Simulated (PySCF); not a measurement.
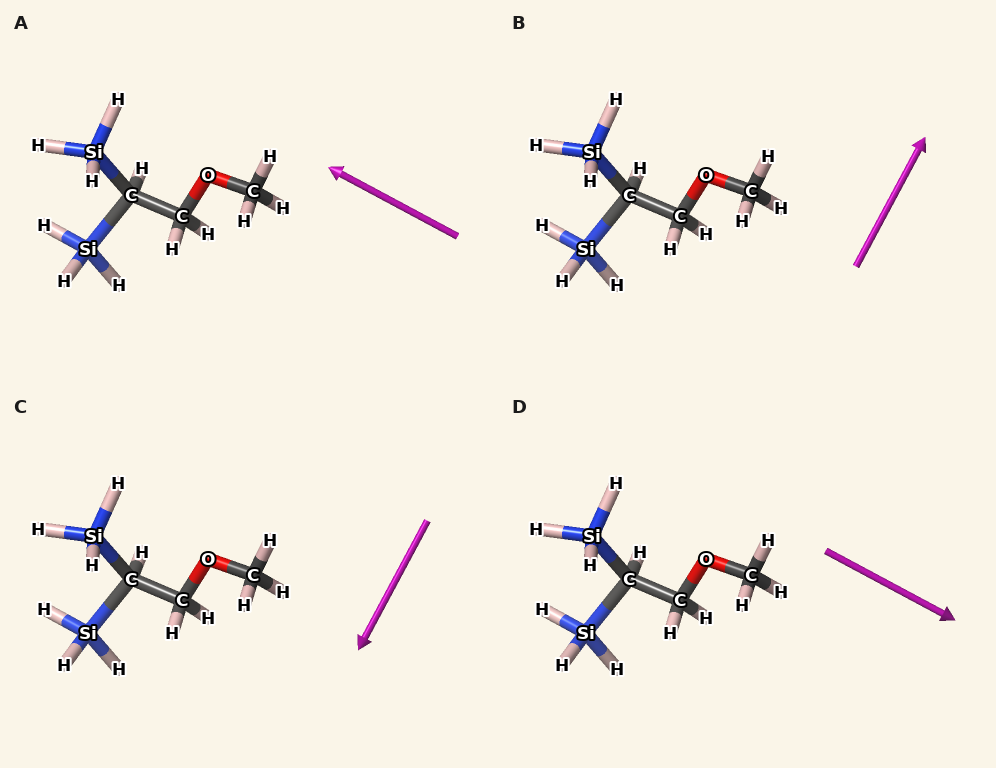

The same molecule four times, each with an arrow. The geometry was computed by an optimisation with PBE0-D3(BJ)/def2-SVP. No frequency run is at hand to confirm it as a minimum. Properties computed with PBE0/pcSseg-1, gas phase (PySCF 2.14.0).

> Which arrow points along the dipole moment, from the negative to the positive end?

D. The dipole moment is 1.75 D.

The PBE0/pcSseg-1 NMR shielding run behind this (18 atoms in its input) took 22 s on one thread (processor not recorded).
